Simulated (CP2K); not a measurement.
Consider fluorocyclopropane at its PBE geometry (Å).

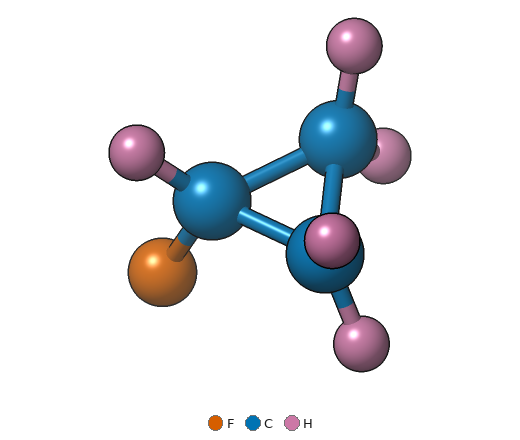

The molecule (fluorine orange, carbon blue, hydrogen pink).

```xyz
9

F     1.4691   -0.3377   -1.2230
C     0.8215   -0.0910   -0.0097
C    -0.5343   -0.6917    0.1801
C    -0.3719    0.8103   -0.0428
H     1.5386   -0.0490    0.8103
H    -0.8045   -1.0592    1.1690
H    -0.9293   -1.2699   -0.6536
H    -0.6592    1.1940   -1.0202
H    -0.5300    1.4941    0.7899
```

Method: CP2K XAS_TDP, all-electron GAPW, PBEh(45%), aug-cc-pVDZ, TDA, GW2X-corrected core level, no relativity.

Question: Where do the F K-edge lines lie, and how strong are they?

Leading lines: F1 689.06 eV. The leading line of an atom is its first one with 35 % of the strongest within 2.5 eV of its lowest line over the strength cut. Core ionisation energies at this level: F1 691.71 eV.

The first six lines of each atom with a strength over 0.0015:

| atom | energy (eV) | states | strength, one atom | above the computed threshold |
| --- | --- | --- | --- | --- |
| F1 (bonded to C) | 689.06 | 1 | 0.0327 |  |
|  | 690.27 | 1 | 0.0024 |  |
|  | 690.85 | 1 | 0.0015 |  |
|  | 690.96 | 1 | 0.0022 |  |
|  | 692.16 | 1 | 0.0025 | yes |
|  | 692.30 | 2 | 0.0043 | yes |

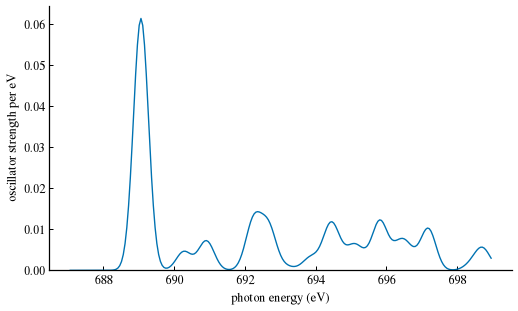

All atoms added, broadened by 0.5 eV.

Lines are vertical, at one geometry, with no vibrational structure. GW2X ionisation energies and lines can be off by 1 to 2 eV either way, and a good line position may hide errors that cancel. These values hold no scalar relativity, about 0.7 eV for F 1s. Rydberg lines, and the discretised continuum above threshold, depend on the basis and the box.

The run (CP2K, core-level spectrum, PBEh(45%), all-electron, C3H5F, 9 atoms, basis aug-cc-pVDZ) took 13 s on 2 threads of Arm Neoverse V1, shared host.

[Banner, clock and machine lines of the logs are left out without a mark of their own.]

[Logs are printed without paths, hosts, clocks, repeated set-up lines and the standing remarks that a program may print on its own settings, such as how far it seeks lower states.]

[Hosts, paths, dates, database ids (printed as entryN), source tags and the programs' standing remarks are cut or masked in the printed files.]
